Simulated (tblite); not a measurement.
**Geometry relaxation, with input and output: C2H3F2 (part 1 of 2)**

System: C2H3F2, multiplicity 2, SMILES F[CH]CF.
Method: GFN2-xTB geometry optimisation, gas phase (tblite 0.8.0).

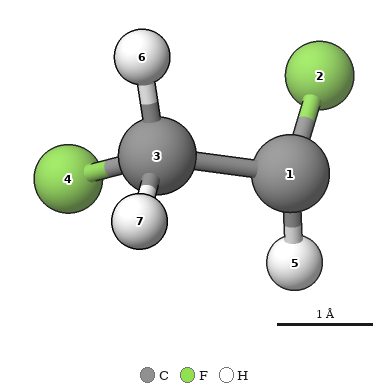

Fig. 1: The structure as given in the input (ball-and-stick view, seen at a tilt; atoms are numbered from 1 in the order of the input).

**The input**
```
{"job": {"kind": "relax", "xc": "GFN2-xTB", "basis": "xTB"}, "charge": 0, "multiplicity": 2}
C      0.323400     0.315900    -0.406600
F      0.600000     1.666900    -0.316100
C     -1.167000     0.116800    -0.420700
F     -1.716300     0.562200    -1.631300
H      0.726600    -0.064400    -1.335600
H     -1.654600     0.692000     0.394700
H     -1.400400    -0.942500    -0.297200
```

The first line tells a small driver script what to run in tblite; the rest is the geometry in Å.

Hardware: 1 CPU thread, shared host.

Launched with:
```bash
OMP_NUM_THREADS=1 python <driver script> task.json out
```

**Output**
```
step      E/eV     max force
  0    -412.89568    2.523
  1    -413.00921    1.512
  2    -413.08305    0.687
  3    -413.10671    0.508
  4    -413.12751    0.616
  5    -413.14444    0.574
  6    -413.16148    0.427
  7    -413.17893    0.491
  8    -413.19407    0.381
  9    -413.20251    0.225
 10    -413.20556    0.165
 11    -413.20755    0.153
 12    -413.20980    0.129
 13    -413.21143    0.109
 14    -413.21216    0.072
 15    -413.21247    0.052
 16    -413.21271    0.048
 17    -413.21286    0.035
 18    -413.21295    0.037
 19    -413.21307    0.039
 20    -413.21329    0.065
 21    -413.21372    0.094
 22    -413.21447    0.111
 23    -413.21563    0.133
 24    -413.21701    0.117
 25    -413.21824    0.104
 26    -413.21935    0.120
 27    -413.22053    0.238
 28    -413.22119    0.149
 29    -413.22211    0.080
 30    -413.22247    0.050
 31    -413.22263    0.034
 32    -413.22280    0.061
 33    -413.22292    0.059
 34    -413.22303    0.033
 35    -413.22309    0.022
 36    -413.22314    0.020
 37    -413.22318    0.017
 38    -413.22320    0.013
 39    -413.22322    0.009
```

**Trajectory as extended XYZ (Å, eV, eV/Å), 40 frames, from step=0 to step=39**
```
7
Properties=species:S:1:pos:R:3:forces:R:3 step=0 energy=-412.89568
C     0.3234    0.3159   -0.4066   -1.2210   1.7780  -1.3090
F     0.6000    1.6669   -0.3161    0.2140  -1.2400   0.2780
C    -1.1670    0.1168   -0.4207   -0.1790   0.1510   0.9570
F    -1.7163    0.5622   -1.6313    0.3590  -0.3160   0.5560
H     0.7266   -0.0644   -1.3356    0.8080  -0.2110   0.2180
H    -1.6546    0.6920    0.3947    0.1380  -0.1300  -0.4660
H    -1.4004   -0.9425   -0.2972   -0.1170  -0.0330  -0.2350
7
Properties=species:S:1:pos:R:3:forces:R:3 step=1 energy=-413.00921
C     0.3059    0.3413   -0.4253   -0.8550   0.5540  -1.1170
F     0.6031    1.6492   -0.3121    0.3550  -0.1780   0.3120
C    -1.1696    0.1190   -0.4070   -0.0850  -0.0920   0.3620
F    -1.7112    0.5577   -1.6233    0.1210  -0.2380   0.3840
H     0.7382   -0.0675   -1.3324    0.6240  -0.1450   0.2560
H    -1.6527    0.6901    0.3881   -0.0940   0.1060  -0.0490
H    -1.4021   -0.9429   -0.3006   -0.0660  -0.0080  -0.1490
7
Properties=species:S:1:pos:R:3:forces:R:3 step=2 energy=-413.08305
C     0.2764    0.3650   -0.4625   -0.1340  -0.2550  -0.5410
F     0.6140    1.6385   -0.3021    0.3770   0.4870   0.3040
C    -1.1728    0.1171   -0.3925   -0.1210  -0.1180  -0.1380
F    -1.7061    0.5496   -1.6100   -0.3040  -0.1190   0.0220
H     0.7593   -0.0725   -1.3243    0.4380  -0.1230   0.1070
H    -1.6546    0.6925    0.3846   -0.2190   0.2300   0.2650
H    -1.4044   -0.9433   -0.3058   -0.0370  -0.1030  -0.0200
7
Properties=species:S:1:pos:R:3:forces:R:3 step=3 energy=-413.10671
C     0.2637    0.3711   -0.4847    0.1980  -0.0540  -0.1650
F     0.6240    1.6411   -0.2934    0.2410   0.2150   0.2210
C    -1.1764    0.1151   -0.3888   -0.1370   0.0000  -0.2000
F    -1.7096    0.5447   -1.6050   -0.4880  -0.0780  -0.1180
H     0.7746   -0.0765   -1.3199    0.3660  -0.1140   0.0140
H    -1.6587    0.6968    0.3872   -0.1490   0.1490   0.2160
H    -1.4060   -0.9455   -0.3080   -0.0300  -0.1190   0.0320
7
Properties=species:S:1:pos:R:3:forces:R:3 step=4 energy=-413.12751
C     0.2558    0.3800   -0.5088    0.2910   0.0660   0.1140
F     0.6378    1.6443   -0.2809    0.1060  -0.0620   0.1190
C    -1.1828    0.1141   -0.3883   -0.0350   0.1420  -0.2020
F    -1.7232    0.5382   -1.6026   -0.5920  -0.0630  -0.1570
H     0.7973   -0.0829   -1.3156    0.2450  -0.0470   0.0150
H    -1.6648    0.7032    0.3930   -0.0140  -0.0040   0.0460
H    -1.4083   -0.9500   -0.3096    0.0000  -0.0320   0.0660
7
Properties=species:S:1:pos:R:3:forces:R:3 step=5 energy=-413.14444
C     0.2532    0.3888   -0.5284    0.2070   0.0930   0.2160
F     0.6522    1.6458   -0.2675    0.0150  -0.2480   0.0370
C    -1.1886    0.1162   -0.3915    0.0700   0.1740  -0.1910
F    -1.7468    0.5310   -1.6030   -0.5630  -0.0680  -0.0860
H     0.8221   -0.0892   -1.3110    0.1040   0.0450   0.0890
H    -1.6702    0.7084    0.3985    0.1160  -0.1290  -0.1350
H    -1.4101   -0.9540   -0.3097    0.0510   0.1340   0.0700
7
Properties=species:S:1:pos:R:3:forces:R:3 step=6 energy=-413.16148
C     0.2538    0.3977   -0.5455    0.0290   0.0580   0.1960
F     0.6680    1.6441   -0.2525   -0.0390  -0.3330  -0.0140
C    -1.1929    0.1210   -0.3993    0.1280   0.1460  -0.1560
F    -1.7823    0.5220   -1.6047   -0.4170  -0.0790   0.0430
H     0.8496   -0.0945   -1.3037   -0.0350   0.1260   0.1730
H    -1.6737    0.7115    0.4016    0.2260  -0.2000  -0.2910
H    -1.4108   -0.9549   -0.3085    0.1090   0.2810   0.0490
7
Properties=species:S:1:pos:R:3:forces:R:3 step=7 energy=-413.17893
C     0.2554    0.4055   -0.5592   -0.1590  -0.0050   0.0920
F     0.6839    1.6381   -0.2372   -0.0590  -0.2990  -0.0200
C    -1.1950    0.1282   -0.4115    0.1170   0.0700  -0.1010
F    -1.8272    0.5113   -1.6056   -0.1940  -0.0770   0.1640
H     0.8769   -0.0974   -1.2927   -0.1390   0.1580   0.2170
H    -1.6731    0.7114    0.3997    0.2810  -0.1790  -0.3600
H    -1.4092   -0.9502   -0.3062    0.1530   0.3320   0.0080
7
Properties=species:S:1:pos:R:3:forces:R:3 step=8 energy=-413.19407
C     0.2554    0.4100   -0.5674   -0.2610  -0.0550  -0.0360
F     0.6960    1.6287   -0.2247   -0.0470  -0.1570   0.0240
C    -1.1947    0.1356   -0.4250    0.0550  -0.0150  -0.0520
F    -1.8697    0.5012   -1.6039    0.0080  -0.0530   0.1970
H     0.8965   -0.0967   -1.2796   -0.1650   0.1090   0.1810
H    -1.6673    0.7081    0.3918    0.2470  -0.0570  -0.2840
H    -1.4045   -0.9400   -0.3039    0.1620   0.2280  -0.0310
7
Properties=species:S:1:pos:R:3:forces:R:3 step=9 energy=-413.20251
C     0.2516    0.4108   -0.5706   -0.1970  -0.0410  -0.1010
F     0.7009    1.6205   -0.2180   -0.0320  -0.0240   0.0760
C    -1.1932    0.1394   -0.4338   -0.0060  -0.0530  -0.0320
F    -1.8925    0.4951   -1.5999    0.0700  -0.0190   0.1140
H     0.9027   -0.0940   -1.2694   -0.1190   0.0180   0.0950
H    -1.6591    0.7052    0.3821    0.1520   0.0850  -0.1130
H    -1.3988   -0.9303   -0.3030    0.1300   0.0350  -0.0390
7
Properties=species:S:1:pos:R:3:forces:R:3 step=10 energy=-413.20556
C     0.2465    0.4114   -0.5740   -0.0580   0.0100  -0.0950
F     0.7020    1.6166   -0.2141   -0.0430   0.0030   0.0900
C    -1.1929    0.1399   -0.4370   -0.0350  -0.0410  -0.0190
F    -1.8991    0.4926   -1.5964    0.0350   0.0030   0.0160
H     0.9031   -0.0930   -1.2642   -0.0830  -0.0340   0.0390
H    -1.6534    0.7059    0.3766    0.0870   0.1400  -0.0060
H    -1.3944   -0.9265   -0.3035    0.0960  -0.0810  -0.0250
7
Properties=species:S:1:pos:R:3:forces:R:3 step=11 energy=-413.20755
C     0.2416    0.4134   -0.5798    0.0380   0.0530  -0.0560
F     0.7027    1.6139   -0.2092   -0.0580  -0.0020   0.0850
C    -1.1938    0.1396   -0.4389   -0.0310  -0.0140  -0.0040
F    -1.9033    0.4906   -1.5937   -0.0120   0.0110  -0.0530
H     0.9035   -0.0935   -1.2600   -0.0530  -0.0640  -0.0060
H    -1.6488    0.7092    0.3734    0.0500   0.1380   0.0420
H    -1.3903   -0.9262   -0.3044    0.0660  -0.1230  -0.0090
7
Properties=species:S:1:pos:R:3:forces:R:3 step=12 energy=-413.20980
C     0.2357    0.4179   -0.5899    0.1040   0.0760  -0.0050
F     0.7037    1.6102   -0.2004   -0.0710  -0.0140   0.0700
C    -1.1957    0.1392   -0.4413   -0.0070   0.0180   0.0140
F    -1.9110    0.4875   -1.5914   -0.0520   0.0070  -0.0950
H     0.9053   -0.0959   -1.2544   -0.0250  -0.0780  -0.0470
H    -1.6424    0.7161    0.3705    0.0200   0.0940   0.0560
H    -1.3840   -0.9281   -0.3057    0.0320  -0.1040   0.0080
7
Properties=species:S:1:pos:R:3:forces:R:3 step=13 energy=-413.21143
C     0.2319    0.4231   -0.6000    0.0910   0.0570   0.0210
F     0.7042    1.6068   -0.1905   -0.0660  -0.0140   0.0530
C    -1.1975    0.1393   -0.4438    0.0210   0.0340   0.0160
F    -1.9205    0.4844   -1.5908   -0.0470  -0.0100  -0.0760
H     0.9078   -0.0995   -1.2496   -0.0100  -0.0680  -0.0630
H    -1.6363    0.7238    0.3686    0.0050   0.0320   0.0330
H    -1.3778   -0.9310   -0.3066    0.0060  -0.0320   0.0160
7
Properties=species:S:1:pos:R:3:forces:R:3 step=14 energy=-413.21216
C     0.2311    0.4264   -0.6052    0.0360   0.0140   0.0150
F     0.7035    1.6049   -0.1839   -0.0420   0.0030   0.0450
C    -1.1980    0.1400   -0.4453    0.0290   0.0290   0.0070
F    -1.9270    0.4822   -1.5915   -0.0150  -0.0250  -0.0300
H     0.9089   -0.1025   -1.2478   -0.0050  -0.0430  -0.0570
H    -1.6327    0.7285    0.3679    0.0020  -0.0060   0.0050
H    -1.3741   -0.9326   -0.3068   -0.0050   0.0290   0.0150
7
Properties=species:S:1:pos:R:3:forces:R:3 step=15 energy=-413.21247
C     0.2318    0.4274   -0.6063    0.0000  -0.0130   0.0020
F     0.7021    1.6045   -0.1808   -0.0190   0.0110   0.0390
C    -1.1975    0.1407   -0.4459    0.0200   0.0160  -0.0020
F    -1.9294    0.4811   -1.5924    0.0090  -0.0310   0.0000
H     0.9086   -0.1043   -1.2484   -0.0050  -0.0180  -0.0430
H    -1.6312    0.7301    0.3677    0.0010  -0.0160  -0.0090
H    -1.3727   -0.9326   -0.3066   -0.0070   0.0500   0.0130
7
Properties=species:S:1:pos:R:3:forces:R:3 step=16 energy=-413.21271
C     0.2328    0.4273   -0.6059   -0.0190  -0.0230  -0.0100
F     0.7002    1.6047   -0.1786    0.0030   0.0060   0.0290
C    -1.1966    0.1415   -0.4461    0.0030   0.0020  -0.0080
F    -1.9296    0.4801   -1.5933    0.0250  -0.0290   0.0160
H     0.9074   -0.1058   -1.2503   -0.0040   0.0090  -0.0260
H    -1.6304    0.7307    0.3676    0.0000  -0.0110  -0.0150
H    -1.3721   -0.9316   -0.3061   -0.0080   0.0460   0.0130
7
Properties=species:S:1:pos:R:3:forces:R:3 step=17 energy=-413.21286
C     0.2335    0.4267   -0.6051   -0.0170  -0.0150  -0.0130
F     0.6987    1.6050   -0.1771    0.0140  -0.0090   0.0180
C    -1.1959    0.1420   -0.4461   -0.0080  -0.0040  -0.0070
F    -1.9286    0.4792   -1.5938    0.0240  -0.0220   0.0120
H     0.9061   -0.1064   -1.2523   -0.0040   0.0280  -0.0140
H    -1.6300    0.7306    0.3674   -0.0020   0.0000  -0.0120
H    -1.3721   -0.9303   -0.3054   -0.0090   0.0220   0.0160
7
Properties=species:S:1:pos:R:3:forces:R:3 step=18 energy=-413.21295
C     0.2337    0.4262   -0.6050   -0.0050   0.0000  -0.0100
F     0.6980    1.6049   -0.1759    0.0180  -0.0230   0.0100
C    -1.1956    0.1423   -0.4462   -0.0100  -0.0040  -0.0030
F    -1.9275    0.4782   -1.5940    0.0150  -0.0150  -0.0010
H     0.9052   -0.1063   -1.2539   -0.0030   0.0360  -0.0090
H    -1.6299    0.7306    0.3670   -0.0040   0.0100  -0.0060
H    -1.3723   -0.9291   -0.3047   -0.0100  -0.0030   0.0190
7
Properties=species:S:1:pos:R:3:forces:R:3 step=19 energy=-413.21307
C     0.2335    0.4261   -0.6056    0.0090   0.0150  -0.0020
F     0.6979    1.6041   -0.1737    0.0180  -0.0340   0.0040
C    -1.1955    0.1426   -0.4465   -0.0080  -0.0040   0.0050
F    -1.9267    0.4766   -1.5941    0.0010  -0.0060  -0.0200
H     0.9047   -0.1055   -1.2557   -0.0030   0.0380  -0.0080
H    -1.6296    0.7310    0.3664   -0.0070   0.0190  -0.0010
H    -1.3726   -0.9278   -0.3035   -0.0110  -0.0280   0.0230
7
Properties=species:S:1:pos:R:3:forces:R:3 step=20 energy=-413.21329
C     0.2329    0.4264   -0.6078    0.0260   0.0330   0.0130
F     0.6984    1.6018   -0.1689    0.0190  -0.0440  -0.0030
C    -1.1956    0.1431   -0.4470   -0.0020  -0.0050   0.0160
F    -1.9261    0.4729   -1.5946   -0.0200   0.0060  -0.0440
H     0.9043   -0.1036   -1.2587   -0.0030   0.0380  -0.0100
H    -1.6292    0.7324    0.3652   -0.0090   0.0310   0.0020
H    -1.3731   -0.9261   -0.3008   -0.0110  -0.0580   0.0270
7
Properties=species:S:1:pos:R:3:forces:R:3 step=21 energy=-413.21372
C     0.2318    0.4275   -0.6125    0.0410   0.0500   0.0390
F     0.7003    1.5965   -0.1588    0.0200  -0.0500  -0.0090
C    -1.1959    0.1440   -0.4480    0.0070  -0.0090   0.0280
F    -1.9260    0.4654   -1.5962   -0.0460   0.0210  -0.0700
H     0.9040   -0.0991   -1.2647   -0.0040   0.0330  -0.0170
H    -1.6283    0.7361    0.3625   -0.0100   0.0440   0.0000
H    -1.3742   -0.9235   -0.2949   -0.0070  -0.0890   0.0290
7
Properties=species:S:1:pos:R:3:forces:R:3 step=22 energy=-413.21447
C     0.2302    0.4298   -0.6204    0.0470   0.0620   0.0750
F     0.7043    1.5862   -0.1401    0.0230  -0.0490  -0.0160
C    -1.1964    0.1453   -0.4496    0.0120  -0.0160   0.0370
F    -1.9263    0.4518   -1.6002   -0.0690   0.0320  -0.0800
H     0.9032   -0.0900   -1.2763   -0.0070   0.0240  -0.0290
H    -1.6270    0.7437    0.3575   -0.0100   0.0550  -0.0140
H    -1.3764   -0.9199   -0.2835    0.0040  -0.1080   0.0270
```

The GFN2-xTB geometry optimisation behind this (7 atoms in its input) needed 0.18 s (wall time) on one thread of Arm Neoverse N1. The machine was shared with other jobs, which can slow a run.
